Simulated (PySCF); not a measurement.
# CH9NSi3: core binding energies at several levels of theory, part 4 of 4

PySCF 2.14.0. Atoms count from 0. Earlier steps stand in the parts before.

### 10 X-ray photoelectron lines: SCAN, non-relativistic

The job: settings as JSON, then the geometry in Å.

```
{"job": {"kind": "xps", "x2c": false}, "charge": 0, "multiplicity": 1}
N     -1.964716    -0.888652     1.013819
C     -1.179638    -1.357743     0.128036
Si    -0.013041    -0.126179    -0.735507
Si    -0.723430     1.978034     0.006403
Si     2.203693    -0.573130    -0.103789
H     -2.543866    -1.625308     1.435370
H     -1.148742    -2.435559    -0.138009
H     -0.121152    -0.298735    -2.221680
H     -2.165038     2.192679    -0.316584
H      0.081394     3.044824    -0.669915
H     -0.501448     2.088486     1.478267
H      2.579734    -1.985915    -0.424355
H      3.136821     0.345980    -0.826074
H      2.357915    -0.359275     1.368216
```

With the program's defaults for keys left out, this is: delta-SCF UKS SCAN, pcX-2 on the ionised atom, pcseg-1 elsewhere, non-relativistic.

What it wrote:

```text
ground state, core basis on atom 0 (N), 158 functions
  cycle   1  E = -966.60224196  |g| = 3.50e-01
  cycle   2  E = -966.53421807  |g| = 6.37e-01
  cycle   3  E = -966.62842419  |g| = 1.40e-01
  cycle   4  E = -966.63254453  |g| = 5.07e-02
  cycle   5  E = -966.63325529  |g| = 8.40e-03
  cycle   6  E = -966.63327972  |g| = 2.77e-03
  cycle   7  E = -966.63327775  |g| = 8.26e-04
  cycle   8  E = -966.63328088  |g| = 1.66e-04
  E(ground) = -966.73178237 Eh
hole in N 1s of atom 0
  cycle   1  E = -951.04789443  |g| = 1.85e+00
  cycle   2  E = -949.53488913  |g| = 2.31e+00
  cycle   3  E = -951.48105643  |g| = 6.52e-01
  cycle   4  E = -951.48549913  |g| = 6.30e-01
  cycle   5  E = -951.75954611  |g| = 1.12e-01
  cycle   6  E = -951.77027302  |g| = 2.77e-02
  cycle   7  E = -951.77093265  |g| = 8.46e-03
  cycle   8  E = -951.77098670  |g| = 4.15e-03
  cycle   9  E = -951.77099831  |g| = 1.30e-03
  cycle  10  E = -951.77100138  |g| = 6.21e-04
  cycle  11  E = -951.77100074  |g| = 2.20e-04
  E(ion) = -951.86858820 Eh   <S^2> = 0.7781   hole on atom = 1.000   binding energy = 404.448 eV
ground state, core basis on atom 1 (C), 158 functions
  cycle   1  E = -966.62436790  |g| = 4.28e-02
  cycle   2  E = -966.62393213  |g| = 4.85e-02
  cycle   3  E = -966.62425128  |g| = 3.03e-02
  cycle   4  E = -966.62446922  |g| = 3.58e-03
  cycle   5  E = -966.62447590  |g| = 5.98e-04
  cycle   6  E = -966.62447379  |g| = 1.58e-04
  E(ground) = -966.72407633 Eh
hole in C 1s of atom 1
  cycle   1  E = -955.33319791  |g| = 1.50e+00
  cycle   2  E = -952.92634778  |g| = 2.31e+00
  cycle   3  E = -955.60473505  |g| = 6.76e-01
  cycle   4  E = -955.70358164  |g| = 6.45e-01
  cycle   5  E = -955.88894003  |g| = 2.11e-01
  cycle   6  E = -955.91365662  |g| = 4.75e-02
  cycle   7  E = -955.91566744  |g| = 1.53e-02
  cycle   8  E = -955.91604346  |g| = 9.53e-03
  cycle   9  E = -955.91629454  |g| = 7.30e-03
  cycle  10  E = -955.91652252  |g| = 4.78e-03
  cycle  11  E = -955.91656663  |g| = 2.71e-03
  cycle  12  E = -955.91658793  |g| = 1.20e-03
  cycle  13  E = -955.91659181  |g| = 6.15e-04
  cycle  14  E = -955.91659125  |g| = 2.52e-04
  E(ion) = -956.01459184 Eh   <S^2> = 0.8646   hole on atom = 1.000   binding energy = 291.420 eV
ground state, core basis on atom 2 (Si), 169 functions
  cycle   1  E = -966.65676960  |g| = 2.79e-02
  cycle   2  E = -966.65639625  |g| = 4.35e-02
  cycle   3  E = -966.65681852  |g| = 1.36e-02
  cycle   4  E = -966.65685989  |g| = 3.61e-03
  cycle   5  E = -966.65686441  |g| = 5.87e-04
  cycle   6  E = -966.65686450  |g| = 7.42e-05
  E(ground) = -966.71572523 Eh
hole in Si 1s of atom 2
  cycle   1  E = -897.90175243  |g| = 4.32e+00
  cycle   2  E = -897.58334590  |g| = 2.31e+00
  cycle   3  E = -898.04390230  |g| = 1.17e+00
  cycle   4  E = -898.76501700  |g| = 6.37e-01
  cycle   5  E = -898.92300274  |g| = 3.23e-01
  cycle   6  E = -898.97772588  |g| = 3.93e-02
  cycle   7  E = -898.97851360  |g| = 1.87e-02
  cycle   8  E = -898.97872388  |g| = 6.04e-03
  cycle   9  E = -898.97874705  |g| = 1.64e-03
  cycle  10  E = -898.97874979  |g| = 5.73e-04
  cycle  11  E = -898.97875047  |g| = 3.36e-04
  E(ion) = -899.04432097 Eh   <S^2> = 0.7529   hole on atom = 1.000   binding energy = 1841.433 eV
hole in Si 2p of atom 2
  cycle   1  E = -962.39084404  |g| = 1.24e+00
  cycle   2  E = -961.94113220  |g| = 1.33e+00
  cycle   3  E = -962.58197104  |g| = 5.10e-01
  cycle   4  E = -962.69657659  |g| = 2.84e-01
  cycle   5  E = -962.73145781  |g| = 8.56e-02
  cycle   6  E = -962.73602117  |g| = 1.44e-02
  cycle   7  E = -962.73611906  |g| = 7.47e-03
  cycle   8  E = -962.73615520  |g| = 1.32e-03
  cycle   9  E = -962.73615556  |g| = 7.09e-04
  cycle  10  E = -962.73615731  |g| = 3.87e-04
  E(ion) = -962.80648846 Eh   <S^2> = 0.7527   hole on atom = 1.002   binding energy = 106.376 eV
  2p3/2 = 106.161 eV   2p1/2 = 106.777 eV
ground state, core basis on atom 3 (Si), 169 functions
  cycle   1  E = -966.65556283  |g| = 2.48e-02
  cycle   2  E = -966.65555793  |g| = 1.49e-02
  cycle   3  E = -966.65557984  |g| = 1.35e-02
  cycle   4  E = -966.65561913  |g| = 5.08e-03
  cycle   5  E = -966.65562752  |g| = 5.18e-04
  cycle   6  E = -966.65562692  |g| = 1.07e-04
  E(ground) = -966.71463583 Eh
hole in Si 1s of atom 3
  cycle   1  E = -897.90635003  |g| = 4.32e+00
  cycle   2  E = -897.94592364  |g| = 2.12e+00
  cycle   3  E = -898.58086313  |g| = 7.27e-01
  cycle   4  E = -898.91654904  |g| = 2.76e-01
  cycle   5  E = -898.95372013  |g| = 1.82e-01
  cycle   6  E = -898.96857710  |g| = 6.28e-02
  cycle   7  E = -898.97027721  |g| = 1.71e-02
  cycle   8  E = -898.97044289  |g| = 5.13e-03
  cycle   9  E = -898.97045899  |g| = 1.87e-03
  cycle  10  E = -898.97046113  |g| = 3.62e-04
  E(ion) = -899.03631047 Eh   <S^2> = 0.7526   hole on atom = 1.000   binding energy = 1841.621 eV
hole in Si 2p of atom 3
  cycle   1  E = -962.39645424  |g| = 1.22e+00
  cycle   2  E = -962.23694385  |g| = 1.08e+00
  cycle   3  E = -962.68766046  |g| = 2.28e-01
  cycle   4  E = -962.72204517  |g| = 1.10e-01
  cycle   5  E = -962.72529636  |g| = 9.29e-02
  cycle   6  E = -962.72949595  |g| = 1.46e-02
  cycle   7  E = -962.72959877  |g| = 5.37e-03
  cycle   8  E = -962.72961519  |g| = 1.60e-03
  cycle   9  E = -962.72961643  |g| = 2.92e-04
  E(ion) = -962.80014613 Eh   <S^2> = 0.7526   hole on atom = 1.002   binding energy = 106.519 eV
  2p3/2 = 106.309 eV   2p1/2 = 106.925 eV
```

Run time: 43 s. Hardware: 1 thread of Arm Neoverse V2, shared host; peak memory 0.65 GiB.

Binding energies by hole, beside the orbital energy of the ground state; the difference holds orbital relaxation and, for a density functional, its self-interaction error:

| hole | stands for | environment | ΔSCF (eV; 2p as the shell's mean) | −ε (eV) | ⟨S²⟩ |
| --- | --- | --- | --- | --- | --- |
| N1s on N0 | N0 | imine nitrogen | 404.45 | 386.0 | 0.778 |
| C1s on C1 | C1 | C=N carbon | 291.42 (doubtful) | 274.9 | 0.865 |
| Si1s on Si2 | Si2 | silicon bonded to C, 2 Si, H | 1841.43 | 1789.1 | 0.753 |
| Si2p on Si2 | Si2 | silicon bonded to C, 2 Si, H | 106.37 | 96.2 | 0.753 |
| Si1s on Si3 | Si3, Si4 | silicon bonded to Si, 3 H | 1841.62 | 1789.0 | 0.753 |
| Si2p on Si3 | Si3, Si4 | silicon bonded to Si, 3 H | 106.51 | 96.0 | 0.753 |

Each hole run stands for the others of its class of like atoms.

Doubtful: the ion did not converge, its hole moved, or its ⟨S²⟩ is well above 0.75.

With the spin-orbit splitting: Si2 2p3/2 106.16, 2p1/2 106.78 eV; Si3 2p3/2 106.31, 2p1/2 106.92 eV. The table gives each 2p level as the mean over the whole 2p shell (two parts 2p3/2, one part 2p1/2), which differs a little from the single hole in the log.

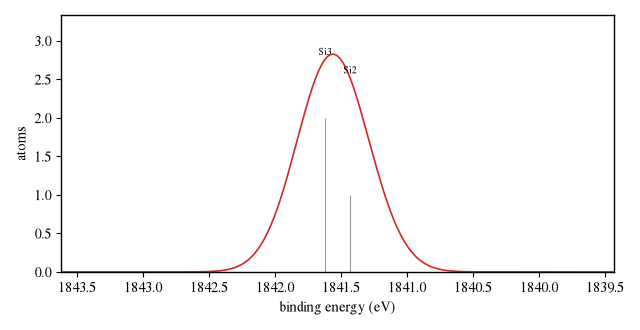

The Si1s photoelectron lines, weighted by the number of atoms. Lines are broadened to a width of 0.60 eV (Gaussian).

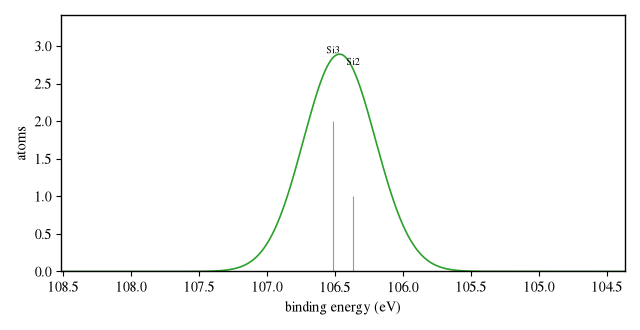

The Si2p photoelectron lines, weighted by the number of atoms. Lines are broadened to a width of 0.60 eV (Gaussian).

### 11 Outcome

This closing draws on all 4 parts.

```
                                           quantity                        value
                                        point group                           C1
               rotational constants (main isotopes)         2.45, 1.64, 1.13 GHz
                  Si1s binding energies, SCAN/pcX-2  Si3 1845.97, Si2 1845.78 eV
                  Si2p binding energies, SCAN/pcX-2    Si3 106.47, Si2 106.32 eV
                   N1s binding energies, SCAN/pcX-2                 N0 404.66 eV
                 Si1s binding energies, B3LYP/pcX-2  Si3 1844.58, Si2 1844.35 eV
                 Si2p binding energies, B3LYP/pcX-2    Si3 106.39, Si2 106.24 eV
                  N1s binding energies, B3LYP/pcX-2                 N0 404.67 eV
                  C1s binding energies, B3LYP/pcX-2                 C1 291.63 eV
                  Si1s binding energies, PBE0/pcX-2  Si3 1843.77, Si2 1843.60 eV
                  Si2p binding energies, PBE0/pcX-2    Si3 106.09, Si2 105.99 eV
                   N1s binding energies, PBE0/pcX-2                 N0 404.19 eV
                   C1s binding energies, PBE0/pcX-2                 C1 291.12 eV
                   Si1s binding energies, PBE/pcX-2  Si3 1842.65, Si2 1842.47 eV
                   Si2p binding energies, PBE/pcX-2    Si3 105.77, Si2 105.66 eV
                    N1s binding energies, PBE/pcX-2                 N0 403.79 eV
                    C1s binding energies, PBE/pcX-2                 C1 290.64 eV
                    Si1s binding energies, HF/pcX-2  Si3 1846.79, Si2 1846.55 eV
                    Si2p binding energies, HF/pcX-2    Si3 105.86, Si2 105.69 eV
                     N1s binding energies, HF/pcX-2                 N0 404.34 eV
                  Si1s binding energies, SCAN/pcX-1  Si3 1846.00, Si2 1845.81 eV
                  Si2p binding energies, SCAN/pcX-1    Si3 106.57, Si2 106.45 eV
                   N1s binding energies, SCAN/pcX-1                 N0 404.66 eV
              Si1s binding energies, SCAN/def2-TZVP  Si3 1849.83, Si2 1849.60 eV
              Si2p binding energies, SCAN/def2-TZVP    Si3 106.74, Si2 106.56 eV
               N1s binding energies, SCAN/def2-TZVP                 N0 405.19 eV
Si1s binding energies, SCAN/pcX-2, non-relativistic  Si3 1841.62, Si2 1841.43 eV
Si2p binding energies, SCAN/pcX-2, non-relativistic    Si3 106.51, Si2 106.37 eV
 N1s binding energies, SCAN/pcX-2, non-relativistic                 N0 404.45 eV
```

**Reading.** Single values in the summary come from the first sound run of each kind (SCAN/pcX-2), which need not be the best level. The start of the PBE0/def2-SVP relaxation was shaken at random by about 0.01 Å, so part of the energy gained, and of the first lengths quoted, undoes that. The optimisation took 11 steps and gained 0.262 eV; among the close pairs (by a distance rule), Si3–H9 changed most, from 1.449 to 1.498 Å. No frequency check was run at this level, so the end point may be a saddle. At B3LYP/pcX-2: The Si1s levels kept as sound span 0.23 eV, from Si2 (silicon bonded to C, 2 Si, H) up to Si3 (silicon bonded to Si, 3 H). At B3LYP/pcX-2: The Si2p levels kept as sound span 0.16 eV, from Si2 (silicon bonded to C, 2 Si, H) up to Si3 (silicon bonded to Si, 3 H). At PBE0/pcX-2: Si3 (silicon bonded to Si, 3 H) binds its Si1s electron 0.17 eV more tightly than Si2 (silicon bonded to C, 2 Si, H). At PBE0/pcX-2: The Si2p levels kept as sound span 0.10 eV, from Si2 (silicon bonded to C, 2 Si, H) up to Si3 (silicon bonded to Si, 3 H). At PBE/pcX-2: The Si1s levels kept as sound span 0.18 eV, from Si2 (silicon bonded to C, 2 Si, H) up to Si3 (silicon bonded to Si, 3 H). At PBE/pcX-2: The Si2p levels kept as sound span 0.11 eV, from Si2 (silicon bonded to C, 2 Si, H) up to Si3 (silicon bonded to Si, 3 H). At HF/pcX-2: Si3 (silicon bonded to Si, 3 H) binds its Si1s electron 0.24 eV more tightly than Si2 (silicon bonded to C, 2 Si, H). At HF/pcX-2: The Si2p levels kept as sound span 0.17 eV, from Si2 (silicon bonded to C, 2 Si, H) up to Si3 (silicon bonded to Si, 3 H). At SCAN/pcX-2, non-relativistic: Si3 (silicon bonded to Si, 3 H) binds its Si1s electron 0.19 eV more tightly than Si2 (silicon bonded to C, 2 Si, H).
